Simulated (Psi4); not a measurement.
# Geometry relaxation, with input and output: SnH$_{4}$ (part 1 of 3)

The run: geometry relaxation of SnH$_{4}$, SMILES [SnH4]. Method and program: PBE/def2-SVPD, RKS, core potentials def2 (Psi4 1.11).

The geometry comes from this level: PBE0-D4/def2-TZVP.

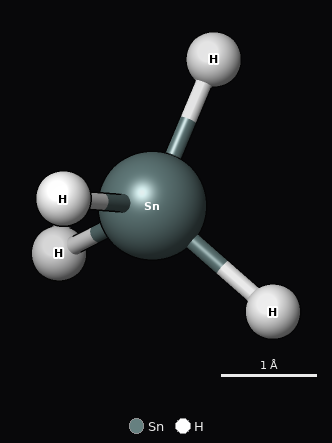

Fig. 1: The input geometry (ball-and-stick view, seen at an oblique angle). Sticks mark near contacts. Bond lengths as drawn: H–Sn 1.70 Å.

### Input (job.in)
```
memory 1.6 GB

molecule {
  Sn     0.000030     0.000010     0.000040
  H      0.823920    -0.853480     1.222940
  H     -1.563610     0.403420     0.543140
  H     -0.116810    -0.974610    -1.392490
  H      0.856470     1.424640    -0.373640
  units angstrom
  symmetry c1
}


e = optimize('pbe/def2-SVPD')
```

Run on 1 thread of AMD EPYC 7571, 64 GiB of memory available, shared host.

Run as:
```bash
psi4 job.in job.out -n 1
```

### Log
```
Psi4 1.11 release

gradient() will perform analytic gradient computation.

   => Loading Basis Set <=

    Name: DEF2-SVPD
    Role: ORBITAL
    Keyword: BASIS

    !!!  WARNING: ECP capability is in beta. Please check occupations closely.  !!!

         ---------------------------------------------------------
                                   SCF
                              RKS Reference
                        1 Threads,   1525 MiB Core
         ---------------------------------------------------------

  ==> Geometry <==

    Molecular point group: c1
    Full point group: C1

    Geometry (in Angstrom), charge = 0, multiplicity = 1:

       Center              X                  Y                   Z               Mass
    ------------   -----------------  -----------------  -----------------  -----------------
         SN           0.000001219797     0.000000569239     0.000001707716   119.902201630000
         H            0.823891219797    -0.853489430761     1.222901707716     1.007825032230
         H           -1.563638780203     0.403410569239     0.543101707716     1.007825032230
         H           -0.116838780203    -0.974619430761    -1.392528292284     1.007825032230
         H            0.856441219797     1.424630569239    -0.373678292284     1.007825032230

  Running in c1 symmetry.

  Rotational constants: A =      2.16125  B =      2.16104  C =      2.16051 [cm^-1]
  Rotational constants: A =  64792.60171  B =  64786.46286  C =  64770.59466 [MHz]
  Nuclear repulsion =   28.473969965174199

  Charge       = 0
  Multiplicity = 1
  Electrons    = 26
  Nalpha       = 13
  Nbeta        = 13

  ==> Algorithm <==

  SCF Algorithm Type is DF.
  DIIS enabled.
  MOM disabled.
  Fractional occupation disabled.
  Guess Type is SAD.
  Energy threshold   = 1.00e-08
  Density threshold  = 1.00e-08
  Integral threshold = 1.00e-12

  ==> Primary Basis <==

  Basis Set: DEF2-SVPD
    Blend: DEF2-SVPD
    Number of shells: 28
    Number of basis functions: 64
    Number of Cartesian functions: 67
    Spherical Harmonics?: true
    Max angular momentum: 2

  Core potential: DEF2-SVPD
    Number of shells: 4
    Number of ECP primitives: 18
    Number of ECP core electrons: 28
    Max angular momentum: 3

  ==> DFT Potential <==

   => LibXC <=

    Version 7.1.2

   => Composite Functional: PBE <=

    PBE GGA Exchange-Correlation Functional

    Deriv               =              1
    GGA                 =           TRUE
    Meta                =          FALSE

    Exchange Hybrid     =          FALSE
    MP2 Hybrid          =          FALSE

   => Exchange Functionals <=

    1.0000     XC_GGA_X_PBE

   => Correlation Functionals <=

    1.0000     XC_GGA_C_PBE

   => LibXC Density Thresholds  <==

    XC_GGA_C_PBE:  1.00E-12
    XC_GGA_X_PBE:  1.00E-15

   => Molecular Quadrature <=

    Radial Scheme          =       TREUTLER
    Pruning Scheme         =           NONE
    Nuclear Scheme         =       TREUTLER

    Blocking Scheme        =         OCTREE
    BS radius alpha        =              1
    Pruning alpha          =              1
    Radial Points          =             75
    Spherical Points       =            302
    Total Points           =         109948
    Total Blocks           =            862
    Max Points             =            255
    Max Functions          =             64
    Weights Tolerance      =       1.00E-15

   => Loading Basis Set <=

    Name: (DEF2-SVPD AUX)
    Role: JKFIT
    Keyword: DF_BASIS_SCF

  ==> Integral Setup <==

  DFHelper Memory: AOs need 0.011 GiB; user supplied 0.919 GiB.
  SCF_SUBTYPE=INCORE selected. In-core MEM_DF algorithm will be used.
  Using in-core AOs.

  ==> MemDFJK: Density-Fitted J/K Matrices <==

    J tasked:                   Yes
    K tasked:                    No
    wK tasked:                   No
    Memory [MiB]:               940
    Algorithm:                 Core
    Schwarz Cutoff:           1E-12
    Mask sparsity (%):       0.0000
    Fitting Condition:        1E-10

   => Auxiliary Basis Set <=

  Basis Set: (DEF2-SVPD AUX)
    Blend: DEF2-UNIVERSAL-JKFIT
    Number of shells: 70
    Number of basis functions: 290
    Number of Cartesian functions: 389
    Spherical Harmonics?: true
    Max angular momentum: 5

  Cached 100.0% of DFT collocation blocks in 0.199 [GiB].

  Minimum eigenvalue in the overlap matrix is 1.4273634951E-03.
  Reciprocal condition number of the overlap matrix is 2.4284099762E-04.
    Using symmetric orthogonalization.

  ==> Pre-Iterations <==

  SCF Guess: Superposition of Atomic Densities via on-the-fly atomic UHF (no occupation information).

   -------------------------
    Irrep   Nso     Nmo
   -------------------------
     A         64      64
   -------------------------
    Total      64      64
   -------------------------

  ==> Iterations <==

                           Total Energy        Delta E     RMS |[F,P]|

   @DF-RKS iter SAD:  -215.52143590347256   -2.15521e+02   0.00000e+00
   @DF-RKS iter   1:  -216.42575384373535   -9.04318e-01   8.55621e-03 DIIS/ADIIS
   @DF-RKS iter   2:  -216.42357915156512    2.17469e-03   1.03876e-02 DIIS/ADIIS
   @DF-RKS iter   3:  -216.63615177644726   -2.12573e-01   3.53710e-04 DIIS/ADIIS
   @DF-RKS iter   4:  -216.63664070413179   -4.88928e-04   5.94042e-05 DIIS
   @DF-RKS iter   5:  -216.63665566237805   -1.49582e-05   2.81635e-06 DIIS
   @DF-RKS iter   6:  -216.63665567133495   -8.95690e-09   1.95839e-06 DIIS
   @DF-RKS iter   7:  -216.63665568882939   -1.74944e-08   1.28134e-07 DIIS
   @DF-RKS iter   8:  -216.63665568889093   -6.15330e-11   2.26175e-08 DIIS
   @DF-RKS iter   9:  -216.63665568889260   -1.67688e-12   1.00719e-09 DIIS
  Energy and wave function converged.

  ==> Post-Iterations <==

   Electrons on quadrature grid:
      Ntotal   =   25.9999963891 ; deviation = -3.611e-06

    Orbital Energies [Eh]
    ---------------------

    Doubly Occupied:

       1A     -4.894258     2A     -3.274425     3A     -3.274421
       4A     -3.274419     5A     -0.939582     6A     -0.939580
       7A     -0.939580     8A     -0.935059     9A     -0.935055
      10A     -0.477076    11A     -0.291480    12A     -0.291468
      13A     -0.291437

    Virtual:

      14A     -0.028613    15A     -0.002645    16A     -0.002602
      17A     -0.002588    18A      0.054230    19A      0.054235
      20A      0.061283    21A      0.102635    22A      0.104671
      23A      0.105287    24A      0.162192    25A      0.162464
      26A      0.162624    27A      0.224492    28A      0.225100
      29A      0.227168    30A      0.246507    31A      0.252965
      32A      0.254889    33A      0.340810    34A      0.344078
      35A      0.348499    36A      0.361627    37A      0.384176
      38A      0.387510    39A      0.389234    40A      0.571379
      41A      0.578518    42A      0.581393    43A      0.589916
      44A      0.590436    45A      0.853649    46A      0.853733
      47A      0.853819    48A      0.943100    49A      1.553742
      50A      1.553902    51A      1.554379    52A      1.647098
      53A      1.647511    54A      1.648022    55A      1.677516
      56A      1.696963    57A      1.697195    58A      1.908354
      59A      1.908511    60A      1.908555    61A     15.519158
      62A     15.519897    63A     15.520167    64A     52.013567

    Final Occupation by Irrep:
              A
    DOCC [    13 ]
    NA   [    13 ]
    NB   [    13 ]

  @DF-RKS Final Energy:  -216.63665568889260

   => Energetics <=

    Nuclear Repulsion Energy =             28.4739699651741986
    One-Electron Energy =                -435.1343652372224824
    Two-Electron Energy =                 209.4662559546450780
    DFT Exchange-Correlation Energy =     -19.4425163714893934
    Empirical Dispersion Energy =           0.0000000000000000
    VV10 Nonlocal Energy =                  0.0000000000000000
    Total Energy =                       -216.6366556888926027

Computation Completed

Properties will be evaluated at   0.000000,   0.000000,   0.000000 [a0]

Properties computed using the SCF density matrix

 Multipole Moments:

 ------------------------------------------------------------------------------------
     Multipole            Electronic (a.u.)      Nuclear  (a.u.)        Total (a.u.)
 ------------------------------------------------------------------------------------

 L = 1.  Multiply by 2.5417464519 to convert [e a0] to [Debye]
 Dipole X            :          0.0002802           -0.0002235            0.0000567
 Dipole Y            :          0.0001369           -0.0001043            0.0000326
 Dipole Z            :          0.0004438           -0.0003129            0.0001308
 Magnitude           :                                                    0.0001462

 ------------------------------------------------------------------------------------

	total time  =          7 seconds =       0.12 minutes

         ------------------------------------------------------------
                                   SCF GRAD
         ------------------------------------------------------------

  ==> Geometry <==

    Molecular point group: c1
    Full point group: C1

    Geometry (in Angstrom), charge = 0, multiplicity = 1:

       Center              X                  Y                   Z               Mass
    ------------   -----------------  -----------------  -----------------  -----------------
         SN           0.000001219797     0.000000569239     0.000001707716   119.902201630000
         H            0.823891219797    -0.853489430761     1.222901707716     1.007825032230
         H           -1.563638780203     0.403410569239     0.543101707716     1.007825032230
         H           -0.116838780203    -0.974619430761    -1.392528292284     1.007825032230
         H            0.856441219797     1.424630569239    -0.373678292284     1.007825032230

  Nuclear repulsion =   28.473969965174199

  ==> Basis Set <==

  Basis Set: DEF2-SVPD
    Blend: DEF2-SVPD
    Number of shells: 28
    Number of basis functions: 64
    Number of Cartesian functions: 67
    Spherical Harmonics?: true
    Max angular momentum: 2

  Core potential: DEF2-SVPD
    Number of shells: 4
    Number of ECP primitives: 18
    Number of ECP core electrons: 28
    Max angular momentum: 3

  ==> DFJKGrad: Density-Fitted SCF Gradients <==

    Gradient:                    1
    J tasked:                  Yes
    K tasked:                   No
    wK tasked:                  No
    Integrals threads:           1
    Memory [MiB]:             1144
    Schwarz Cutoff:          1E-12
    Fitting Condition:       1E-10

   => Auxiliary Basis Set <=

  Basis Set: (DEF2-SVPD AUX)
    Blend: DEF2-UNIVERSAL-JKFIT
    Number of shells: 70
    Number of basis functions: 290
    Number of Cartesian functions: 389
    Spherical Harmonics?: true
    Max angular momentum: 5

   => Molecular Quadrature <=

    Radial Scheme          =       TREUTLER
    Pruning Scheme         =           NONE
    Nuclear Scheme         =       TREUTLER

    Blocking Scheme        =         OCTREE
    BS radius alpha        =              1
    Pruning alpha          =              1
    Radial Points          =             75
    Spherical Points       =            302
    Total Points           =         109948
    Total Blocks           =            862
    Max Points             =            255
    Max Functions          =             64
    Weights Tolerance      =       1.00E-15

  -Total Gradient:
     Atom            X                  Y                   Z
    ------   -----------------  -----------------  -----------------
       1        0.000004743542     0.000007692357    -0.000000784961
       2       -0.002367777719     0.002456035579    -0.003533862276
       3        0.004503236597    -0.001157910447    -0.001579180478
       4        0.000330457180     0.002810249124     0.004029266292
       5       -0.002472252022    -0.004109940511     0.001080885044

	total time  =          3 seconds =       0.05 minutes

    			-----------------------------------------

    			 OPTKING 3.0: for geometry optimizations

    			        with contributions from

    			-----------------------------------------

	                            ===> Fragment 1 <==

	 Z (Atomic Numbers)          Masses                          Geom
	      50.000000            119.902202         0.00000231  0.00000108  0.00000323
	       1.000000             1.007825          1.55692876 -1.61286128  2.31094931
	       1.000000             1.007825         -2.95484905  0.76233549  1.02631349
	       1.000000             1.007825         -0.22079330 -1.84176380 -2.63149709
	       1.000000             1.007825          1.61843935  2.69216161 -0.70614963

	 - Coordinate -           - BOHR/RAD -       - ANG/DEG -
	 R(1,2)           =         3.219599           1.703738
	 R(1,3)           =         3.219567           1.703722
	 R(1,4)           =         3.219572           1.703724
	 R(1,5)           =         3.219584           1.703730
	 B(2,1,3)         =         1.910944         109.489049
	 B(2,1,4)         =         1.910558         109.466891
	 B(2,1,5)         =         1.910523         109.464902
	 B(3,1,4)         =         1.910342         109.454507
	 B(3,1,5)         =         1.910574         109.467845
	 B(4,1,5)         =         1.910859         109.484132
	 O(2,1,3,4)       =         0.955227          54.730467
	 O(2,1,3,5)       =        -0.955145         -54.725786
	 O(2,1,4,5)       =         0.955390          54.739804
	 O(3,1,2,4)       =        -0.955335         -54.736655
	 O(3,1,2,5)       =         0.955119          54.724315
	 O(3,1,4,5)       =        -0.955555         -54.749244
	 O(4,1,2,3)       =         0.955528          54.747741
	 O(4,1,2,5)       =        -0.955222         -54.730187
	 O(4,1,3,5)       =         0.955412          54.741096
	 O(5,1,2,3)       =        -0.955330         -54.736390
	 O(5,1,2,4)       =         0.955239          54.731181
	 O(5,1,3,4)       =        -0.955296         -54.734430
```

Cost: the Psi4 run behind this (5 atoms in its input) took 27 s on one thread of AMD EPYC 7571. The machine was shared with other jobs.
